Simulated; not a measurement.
```xyz
6

C     0.1694   -1.6020    0.3314
C    -0.0456   -2.0002    1.4863
B     0.4313   -1.1202   -1.0681
Ga   -0.3946   -2.6592    3.3870
H     0.3791   -1.8897   -1.9956
H     0.6957    0.0388   -1.2727
```

Geometry: B3LYP-D3(BJ)/def2-SVP.

Theory: isolated molecule in a Gaussian basis; Kohn-Sham density functional theory, functional PBE0.

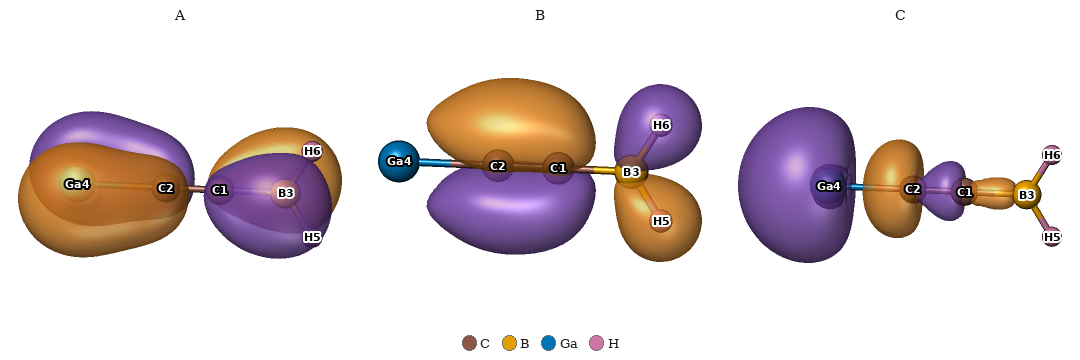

C2H2BGa (SMILES BC#[C][Ga]). Three frontier orbitals at ±0.08 Å⁻³ᐟ² (orange and purple are the two phases), in no order.

Order the three orbitals by energy and name them.

B is the HOMO−1 (−7.63 eV). It lies mainly on C2 (about 45 %), C1 (about 30 %), B3 (about 10 %) and Ga4 (about 5 %); it is symmetric in the molecular plane (an in-plane orbital: σ, lone-pair or in-plane π type). C is the HOMO (−7.07 eV). Its weight (Hirshfeld) is mainly on Ga4 (about 75 %) and C2 (about 20 %); it is symmetric in the molecular plane (an in-plane orbital: σ, lone-pair or in-plane π type). A is the LUMO (−2.74 eV). By Hirshfeld shares it lies mainly on Ga4 (about 40 %), B3 (about 30 %), C2 (about 15 %) and C1 (about 10 %); it changes sign across the molecular plane (π type); π-bonding across C1–B3 and C2–Ga4; π-antibonding (a node) across C1–C2.

What is the HOMO–LUMO gap?

4.33 eV between the orbital energies.

The run behind this (6 atoms in its input) took 4.8 s of wall time on 2 threads of Arm Neoverse V2. The command was `dft run input.yaml --threads 2 --pin off --max-ram 4350MiB --events-out events.jsonl --progress --plain --runs-dir runs`. The host was shared, and the program was a development build.
